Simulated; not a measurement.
# Cd$_{2}$S: single-point calculation

- system: Cd$_{2}$S (I4/mmm, 6 atoms in the cell)
- method: DFT PBE, scalar-relativistic, plane waves, PAW, no spin polarisation

The structure was made by a generator, so it may or may not be a known phase. Figures and captions count atoms from 1; the log counts them from 0 in places.

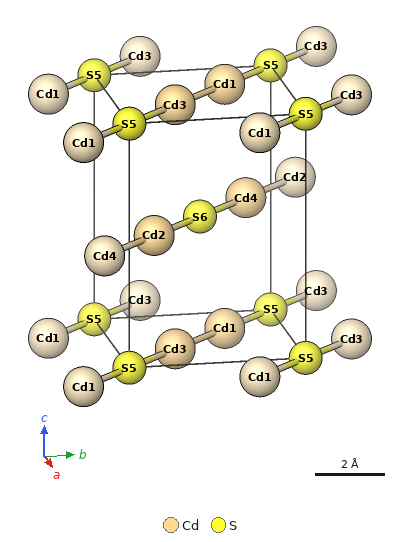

The input geometry (ball-and-stick view of the cell of the calculation, seen slightly off an axis; neighbours outside the cell are drawn fainter; atoms are numbered from 1 in the order of the input). Near neighbours in the crystal (not all of them lie inside the picture): Cd has 1 Cd at 2.60 Å and 1 S at 2.40 Å; S has 2 Cd at 2.40 Å.

**Summary**

| quantity | value |
| --- | --- |
| outcome | converged |
| space group (tolerance 0.01 Å) | I4/mmm (139) |
| electrons treated | 92 |
| free energy | −34821.4596 eV |
| Fermi energy | 5.490 eV |
| gap on the k-point mesh | 0.22 eV |
| pressure | −0.01 GPa |
| largest force (length of the vector) | 0.008 eV/Å |
| hardware | 1 thread of Intel Xeon @ 2.50GHz (Skylake/Cascade Lake), 32 GiB of memory available, shared host |
| wall time | 10 s |
| peak memory | 0.52 GiB |

**Input file**
```yaml
crystal:
  lattice:
    - [2.6059812025, -2.6059812025, -3.7029674524]
    - [2.6059812025, -2.6059812025, 3.7029674524]
    - [-5.211962405, -5.211962405, 0.0]
  atoms:
    - { symbol: Cd, position: [0.3246510846, 0.6753489154, 0.0] }
    - { symbol: Cd, position: [0.8246510846, 0.1753489154, 0.5] }
    - { symbol: Cd, position: [0.6753489154, 0.3246510846, 1.0] }
    - { symbol: Cd, position: [0.1753489154, 0.8246510846, 0.5] }
    - { symbol: S, position: [0.0, 0.0, 0.0] }
    - { symbol: S, position: [0.5, 0.5, 0.5] }
basis:
  ecutwfc: 420
kpoints:
  mp_grid: { grid: [4, 4, 4] }
hamiltonian:
  xc: pbe
scf:
  occupations: { method: gaussian, width: 0.2 }
  lower_state_search: "off"
output:
  forces: true
  stress: true
  eigenvalues: true
```

Launch command:
```bash
dft run input.yaml --threads 1 --pin off --max-ram 2560MiB --backend cpu --events-out ev --progress --plain --runs-dir out
```

**Log**
```
Engine: dft, x86_64-unknown-linux-gnu
Pseudopotentials: kind: paw
Pseudopotential: Cd, paw, valence charge 20, recommended cutoff 420 eV (normal), Cd.paw
Pseudopotential: S, paw, valence charge 6, recommended cutoff 420 eV (normal), S.paw
Functional definition: PBE
  parameter kappa = 0.804
  parameter beta = 0.06672455060314922
  exchange = pbe_x(kappa = kappa, mu = beta*pi^2/3)
  correlation = pbe_c(beta = beta)
Crystal: 6 atoms, lattice volume = 201.179 Å³
Basis set: ecut = 420 eV, 3925 PW (Γ), exchange–correlation on 72×72×100 points (8 copies of the dense FFT grid, shifted against one another)
Bands: 56, of which v1, the nominal top of the filled ones, is band 46 counted from 1 (45 counted from 0)
Symmetry: 16 space group operations
Space group: I4/mmm (ITA 139), of the structure as read, at distance tolerance 5.9e-5 Å
k-points: 21 of 64
Non-local potential: Cd, projectors of the file, l = 0: 3, l = 1: 2, l = 2: 2, l = 3: 1
Non-local potential: S, projectors of the file, l = 0: 2, l = 1: 2, l = 2: 2
PAW form: soft (Blöchl's): semilocal exchange-correlation on the pseudo side does not see the compensation charge
PAW one-centre angular grid: Cd, 590 points (default); XC on 64 Gauss nodes
PAW one-centre angular grid: S, 110 points (default); XC on 64 Gauss nodes
Initial density: superposition of atomic densities (neutral atoms: chi_scale 0, normalization atom), corrected by the library's trained network
Initial wavefunctions: pseudopotential atomic-orbital guess
Functional: x = pbe(κ = 0.804, μ = 0.2195149727645171), c = pbe(β = 0.06672455060314922)
SCF iter   1: F=—  HF=-34821.460811 eV  |F-HF|=—  |Δ(HF+E_count)|=         —  Δρ=2.48e-3  dr2=2.36e-2  ethr=1.77e-3  ⟨swp⟩=7.4  Hψ=4445  notcnv=0
preconditioner: auto → Resta (q_TF=auto, 2.395 Å⁻¹)  ε∞=4.5  [insulator: Δε(μ)=0.268 eV  Ē_g=10.869 eV  σ=0.200 eV  W_gap=0.66  n_scr=36 (ndim 8)  ℏωp=20.3 eV  f_vac=0.165  D(μ)=0.48/eV (n_scr^D=0)  ε∞_Penn≈4.5]
SCF iter   2: F=—  HF=-34821.460189 eV  |F-HF|=—  |Δ(HF+E_count)|=   6.22e-4  Δρ=1.47e-3  dr2=7.04e-3  ethr=2.56e-5  ⟨swp⟩=2.1  Hψ=1887  notcnv=0
SCF iter   3: F=—  HF=-34821.459334 eV  |F-HF|=—  |Δ(HF+E_count)|=   8.55e-4  Δρ=4.77e-4  dr2=1.06e-3  ethr=7.65e-6  ⟨swp⟩=2.0  Hψ=1685  notcnv=0
automatic band count: iteration 3 solves 55 bands in place of 56: the levels show a gap, and the empty bands left out lie too high to hold charge; the band table lists the bands solved (type scf.n_extra_bands for more)
SCF iter   4: F=—  HF=-34821.459282 eV  |F-HF|=—  |Δ(HF+E_count)|=   5.15e-5  Δρ=1.71e-4  dr2=1.04e-4  ethr=1.15e-6  ⟨swp⟩=2.0  Hψ=1504  notcnv=0
SCF iter   5: F=—  HF=-34821.459339 eV  |F-HF|=—  |Δ(HF+E_count)|=   5.67e-5  Δρ=5.74e-5  dr2=1.04e-5  ethr=1.13e-7  ⟨swp⟩=2.0  Hψ=1415  notcnv=0
SCF iter   6: F=—  HF=-34821.459606 eV  |F-HF|=—  |Δ(HF+E_count)|=   2.67e-4  Δρ=3.14e-5  dr2=1.61e-6  ethr=1.13e-8  ⟨swp⟩=2.0  Hψ=1701  notcnv=0
SCF iter   7: F=—  HF=-34821.459607 eV  |F-HF|=—  |Δ(HF+E_count)|=   1.23e-6  Δρ=9.63e-6  dr2=1.59e-7  ethr=1.75e-9  ⟨swp⟩=2.0  Hψ=1977  notcnv=0
SCF iter   8: F=-34821.459608 eV  HF=-34821.459608 eV  |F-HF|=4.63e-8  |Δ(HF+E_count)|=   5.07e-7  Δρ=2.14e-6  dr2=1.04e-8  ethr=1.09e-10  ⟨swp⟩=8.5  Hψ=4588  notcnv=0
SCF 1 converged in 8 iterations: F = -34821.459608 eV  dr2 = 1.04e-8
  greatest PAW one-centre occupation: 1.000 electrons in one spin orbital (limit 2), on the Cd atom at site 3 (counted from 0), in its partial waves of l = 0
```

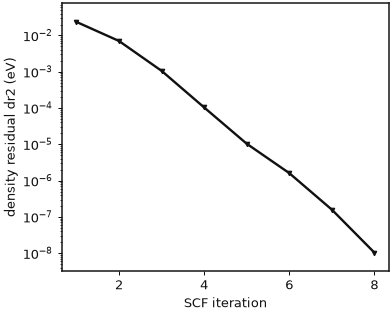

Convergence of the self-consistent field: density residual dr2 against the SCF iteration. The residual falls at every step.

```
SCF converged after 8 iterations
Free energy (F): -34821.459608 eV
Harris-Foulkes:  -34821.459608 eV  (|F-HF|=4.63e-8)
Internal energy: -34821.448458 eV  (E = F + TS)
E sigma→0 (E₀):  -34821.454033 eV
Entropy (-TS):   -0.011149 eV (-1.858 meV/atom)
Fermi energy:    5.489590 eV
--- Per-component energies (eV) ---
  E_band       = -2256.578335
  E_kinetic    = 2229.886289
  E_local      = -17187.384818  (includes V_loc(G=0)·N_el)
  E_nonlocal   = 186.630635
  E_hartree    = 7869.656351
  E_xc         = -897.775189
  E_vxc        = -1056.361558  (∫ρ·V_xc dr)
  E_paw        = -17531.825992  (= ΣΔE_a)
  E_vpaw       = -2168.660725  (= ΣTr[D̂ρ^β])
  E_aug_tail   = 0.000057  (compensation charges beyond the density's cutoff)
  E_ewald      = -9490.635790
  E_smearing   = -0.011149  (= −TS)
  E_closure    = 0.000000  (closes the sum)
  Σ components = -34821.459608   (vs F -34821.459608, Δ=0.00e0)
--- Forces (eV/Å), atoms counted from 1 ---
  atom   1  Cd     0.00000000     0.00000000    -0.00794184
  atom   2  Cd     0.00000000     0.00000000    -0.00794184
  atom   3  Cd    -0.00000000     0.00000000     0.00794184
  atom   4  Cd    -0.00000000    -0.00000000     0.00794184
  atom   5  S      0.00000000     0.00000000     0.00000000
  atom   6  S      0.00000000     0.00000000     0.00000000
  max |Σ_I F_I| component: 6.94e-18 eV/Å
--- Stress (GPa, compression-positive) ---
       -0.012929      -0.034805       0.000000
       -0.034805      -0.012929      -0.000000
        0.000000      -0.000000      -0.013761
  P = ⅓ Tr σ = -0.0132 GPa (-0.132 kbar)
--- Band table (eV; the first three rows and the last of 21) ---
  k-point 0: bands = ["-96.9627", "-96.9627", "-96.9547", "-96.9547", "-58.0466", "-58.0466", "-58.0303", "-58.0300", "-58.0300", "-58.0296", "-58.0227", "-58.0226", "-58.0222", "-58.0215", "-57.9543", "-57.9543", "-6.7076", "-6.6330", "-3.2142", "-3.1966", "-3.1962", "-3.1883", "-3.1426", "-3.1389", "-2.9538", "-2.8231", "-2.8116", "-2.8001", "-2.7803", "-2.7793", "-2.7738", "-2.7535", "-2.7246", "-2.6241", "-2.5368", "-2.5307", "-2.5303", "-2.5133", "1.7717", "2.0676", "2.5169", "2.8778", "2.9552", "4.2850", "4.4667", "4.4680", "7.4744", "8.7020", "8.9710", "8.9719", "9.8008", "10.0684", "10.4325", "10.5481", "10.7104"]
  k-point 1: bands = ["-96.9627", "-96.9627", "-96.9547", "-96.9547", "-58.0466", "-58.0466", "-58.0302", "-58.0300", "-58.0300", "-58.0297", "-58.0227", "-58.0227", "-58.0221", "-58.0216", "-57.9543", "-57.9543", "-6.6957", "-6.6430", "-3.2118", "-3.1994", "-3.1925", "-3.1749", "-3.1603", "-3.1329", "-2.9336", "-2.8165", "-2.8123", "-2.8075", "-2.7897", "-2.7855", "-2.7811", "-2.7390", "-2.7365", "-2.6521", "-2.5353", "-2.5311", "-2.5162", "-2.5084", "1.8601", "2.0239", "2.2959", "2.3819", "3.8005", "4.3131", "4.4428", "4.5757", "7.6324", "8.4059", "8.6513", "9.1380", "9.3338", "9.6964", "10.3839", "10.4699", "10.5143"]
  k-point 2: bands = ["-96.9627", "-96.9627", "-96.9547", "-96.9547", "-58.0466", "-58.0466", "-58.0300", "-58.0300", "-58.0300", "-58.0300", "-58.0227", "-58.0227", "-58.0219", "-58.0219", "-57.9543", "-57.9543", "-6.6685", "-6.6685", "-3.2059", "-3.2059", "-3.1795", "-3.1795", "-3.1478", "-3.1478", "-2.8791", "-2.8791", "-2.8008", "-2.8008", "-2.7958", "-2.7958", "-2.7638", "-2.7638", "-2.7006", "-2.7006", "-2.5327", "-2.5327", "-2.5046", "-2.5046", "2.0307", "2.0307", "2.0984", "2.0984", "4.3794", "4.3794", "4.5110", "4.5110", "8.0723", "8.0723", "8.3411", "8.3411", "9.4424", "9.4424", "10.3554", "10.3554", "10.7755"]
  k-point 20: bands = ["-96.9626", "-96.9626", "-96.9547", "-96.9547", "-58.0466", "-58.0466", "-58.0307", "-58.0307", "-58.0299", "-58.0299", "-58.0220", "-58.0220", "-58.0219", "-58.0219", "-57.9543", "-57.9543", "-6.6227", "-6.6227", "-3.1848", "-3.1848", "-3.1449", "-3.1449", "-3.0750", "-3.0750", "-2.8686", "-2.8686", "-2.8049", "-2.8049", "-2.7632", "-2.7632", "-2.7622", "-2.7622", "-2.7030", "-2.7030", "-2.5136", "-2.5136", "-2.5131", "-2.5131", "1.2063", "1.2063", "2.6219", "2.6219", "3.2681", "3.2681", "4.7995", "4.7995", "8.3766", "8.3766", "8.6652", "8.6652", "8.8319", "8.8319", "10.8995", "10.8995", "11.6949"]
```

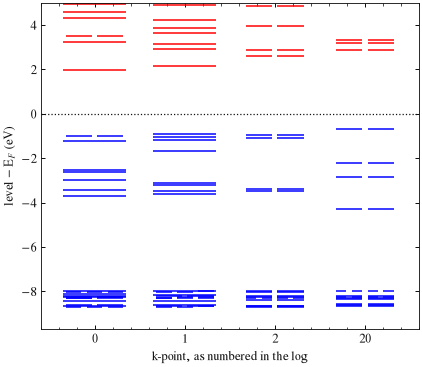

Kohn–Sham levels near the Fermi level (dotted) at the few k-points that the log prints; levels within 0.02 eV of each other stand side by side. Among these points the highest filled and lowest empty levels are 2.67 eV apart; the gap on the full mesh, 0.22 eV, has an edge at a point that isn't printed.
